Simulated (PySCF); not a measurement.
## Excited-state calculation, with input and output: C$_{5}$H$_{7}$N

The run: excited-state calculation of C$_{5}$H$_{7}$N. Method and program: TDA HCTH407/STO-3G, vertical, gas phase, core orbitals frozen in the response (PySCF 2.14.0).

The geometry comes from this level: GFN2-xTB. It belongs to a series of runs on one base structure; here: HCTH407/STO-3G; 3 states, TDA; grid level 1; aux def2-qzvpp-jkfit.

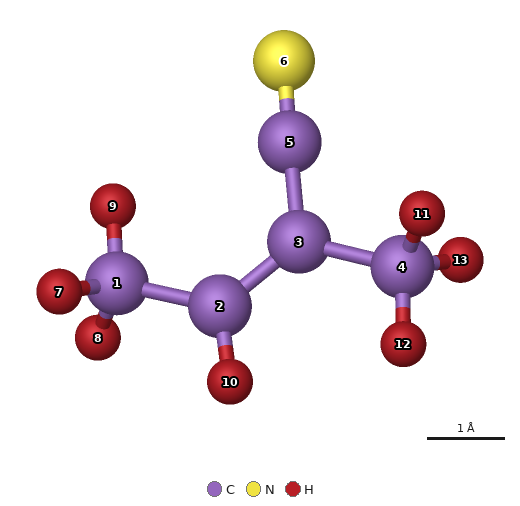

**Figure 1.** The input geometry (ball-and-stick view, seen at a tilt; atoms are numbered from 1 in the order of the input). Bond lengths as drawn: C–C 1.34 to 1.50 Å, C–H 1.08 to 1.09 Å and C–N 1.15 Å.

The input
```
{"job": {"kind": "uv", "xc": "HCTH407", "basis": "STO-3G", "nstates": 3, "ntriplets": 2, "tda": true, "scf": {"aux": "def2-qzvpp-jkfit"}, "grid": 1}, "charge": 0, "multiplicity": 1}
C     -1.892085    -0.585346     0.086980
C     -0.412231    -0.727884     0.145171
C      0.466853     0.259188    -0.048456
C      1.956766     0.087314     0.015677
C      0.030314     1.574598    -0.333314
N     -0.297048     2.649739    -0.563851
H     -2.332335    -0.882346     1.039390
H     -2.299437    -1.245463    -0.679470
H     -2.183671     0.438418    -0.135181
H     -0.040417    -1.721350     0.363396
H      2.377942     0.732665     0.786380
H      2.210118    -0.945931     0.240413
H      2.410842     0.366885    -0.934863
```

The first line tells a small driver script what to run in PySCF; the rest is the geometry in Å.

Machine: 1 CPU thread, shared host.

Launch command:
```bash
OMP_NUM_THREADS=1 python <driver script> task.json out
```

Output
```
final grid: 48328 points
cycle   1  E = -246.3769293959  dE =  6.996e-01  |g| = 4.696e-01  |ddm| = 4.841e+00
cycle   2  E = -245.9398281560  dE =  4.371e-01  |g| = 1.290e+00  |ddm| = 1.885e+00
cycle   3  E = -246.4372449987  dE = -4.974e-01  |g| = 1.121e-01  |ddm| = 1.458e+00
cycle   4  E = -246.4408054232  dE = -3.560e-03  |g| = 2.208e-02  |ddm| = 1.347e-01
cycle   5  E = -246.4408735681  dE = -6.814e-05  |g| = 1.311e-02  |ddm| = 3.182e-02
cycle   6  E = -246.4409255675  dE = -5.200e-05  |g| = 6.157e-03  |ddm| = 2.019e-02
cycle   7  E = -246.4409357097  dE = -1.014e-05  |g| = 1.344e-03  |ddm| = 6.322e-03
cycle   8  E = -246.4409361986  dE = -4.889e-07  |g| = 2.502e-04  |ddm| = 1.425e-03
cycle   9  E = -246.4409362153  dE = -1.673e-08  |g| = 5.539e-05  |ddm| = 2.932e-04
cycle  10  E = -246.4409362162  dE = -8.936e-10  |g| = 3.315e-06  |ddm| = 6.222e-05
converged SCF energy = -246.4409362162

Static polarisability (au): isotropic 31.010, principal 15.077 32.283 45.670

Singlet excitations
state   eV       nm        f      main configurations
  1   6.9967    177.2   0.00590   H-1->L 0.96
  2   7.2352    171.4   0.00002   H-2->L 0.95
  3   7.8091    158.8   0.00049   H->L+1 0.97

Triplet excitations (Tamm-Dancoff, eV): 4.2524 6.2312
```

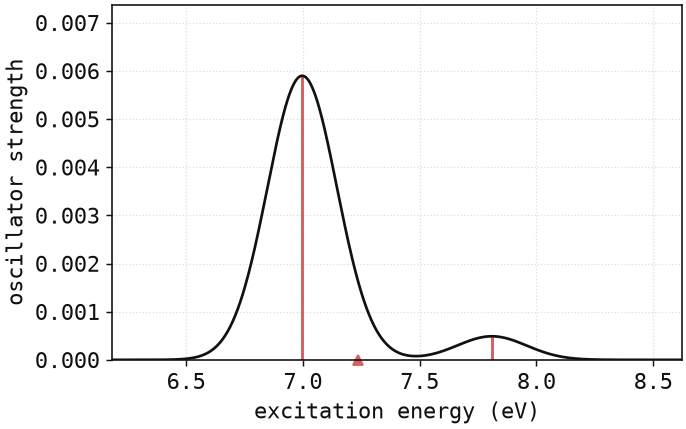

**Figure 2.** Computed excitations as sticks (degenerate states added up, dark ones marked on the axis), with a Gaussian envelope of 0.35 eV full width at half maximum, scaled to the tallest. Of the 3 states the lowest lies at 7.00 eV (f = 0.006); the strongest line is at 7.00 eV, or 177 nm (f = 0.006).

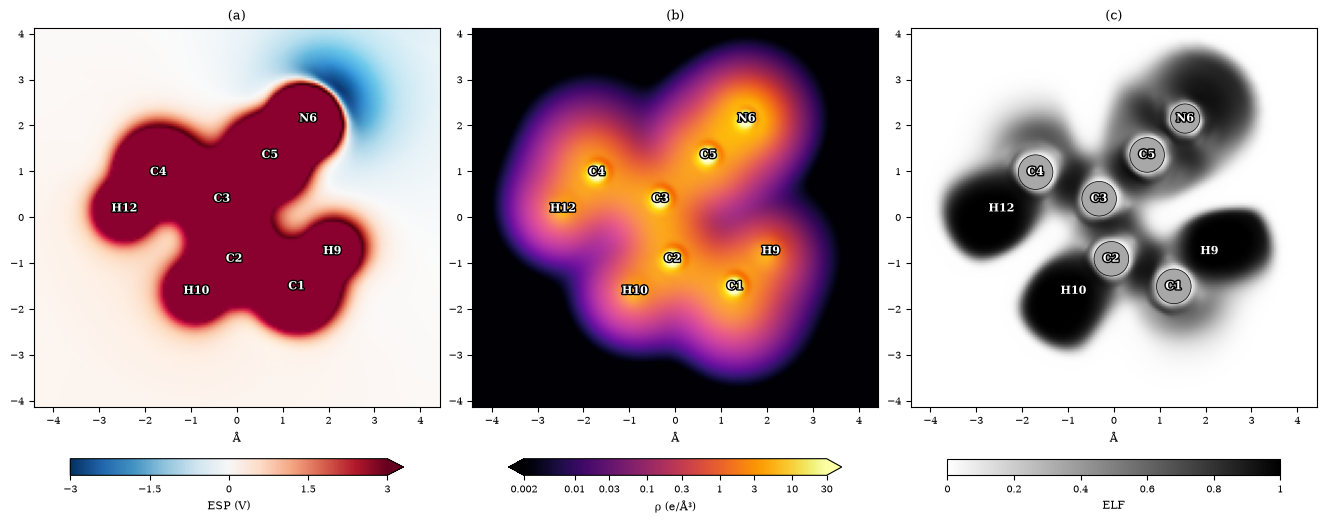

**Figure 3.** (a) molecular electrostatic potential; (b) electron density; (c) ELF on the plane of atoms C2, C3 and C5. Grey discs, where drawn, cover atomic cores. Atoms in the plane: C, N and H. C–N (1.15 Å): ρ at the midpoint is about 3 e/Å³; the ELF peaks at about 0.80 between the atoms (a double or triple bond). C–C (1.34 Å): ρ at the midpoint is about 2.1 e/Å³; the ELF peaks at about 0.90 between the atoms (a double or triple bond). C–H (1.08 Å): ρ is about 1.9 e/Å³ halfway; the ELF climbs to about 1 towards the hydrogen, as it does in any bond to H (a covalent bond by its length). C–C (1.41 Å): ρ is about 1.8 e/Å³ halfway; the ELF peaks at about 0.90 between the atoms (a shared electron pair).

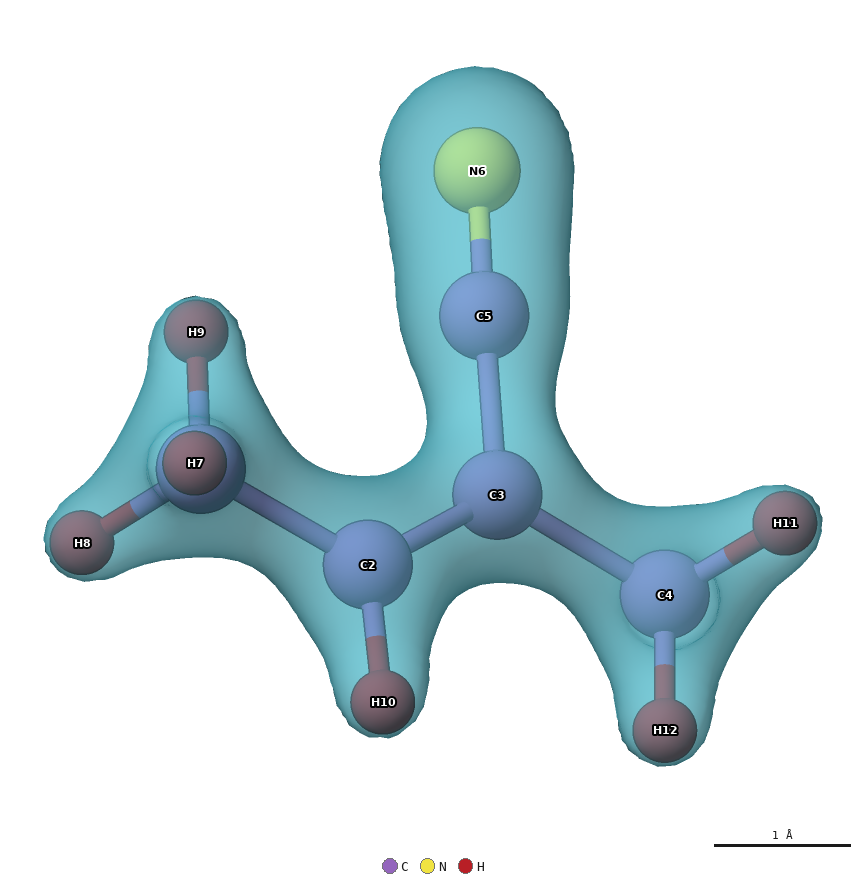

**Figure 4.** Isosurface of the electron density at 1 e/Å³ (cyan), seen at a tilt. At this value the surface is in one piece. On the grid the lowest density along these lines, outside the cores, is 2.7 e/Å³ (C–N, 1.15 Å), 2.1 e/Å³ (C–C, 1.34 Å), 1.8 e/Å³ (C–H, 1.08 Å) and 1.8 e/Å³ (C–C, 1.41 Å).

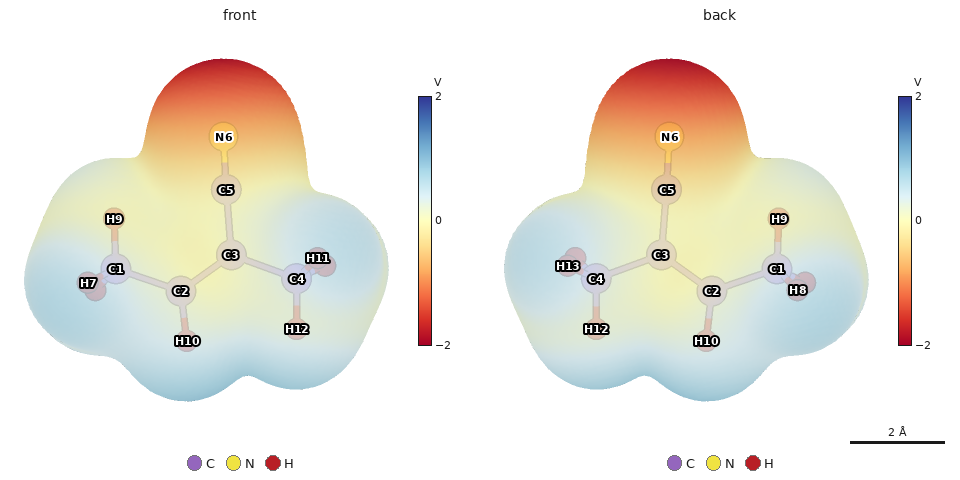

**Figure 5.** The molecular electrostatic potential painted on the density surface at 0.001 e/bohr³, seen at a tilt and from behind; the colour scale runs from red (negative) to blue (positive). A positive charge is drawn to the negative regions and a negative charge to the positive ones.

Key numbers

| quantity | value |
| --- | --- |
| outcome | converged |
| total energy | −246.440936 hartree |
| HOMO | −5.05 eV |
| LUMO | 0.30 eV |
| dipole moment | 3.21 D |
| mean polarisability | 31.01 a.u. |
| lowest singlet excitation | 7.00 eV |
| wall time | 12 s |
| peak memory | 0.41 GiB |

Remarks

Settings chosen away from the usual ones: HCTH407/STO-3G; 3 states, TDA; grid level 1; aux def2-qzvpp-jkfit.

Hardware used: one thread of Intel Xeon at 2.5 GHz. The machine was shared with other jobs.
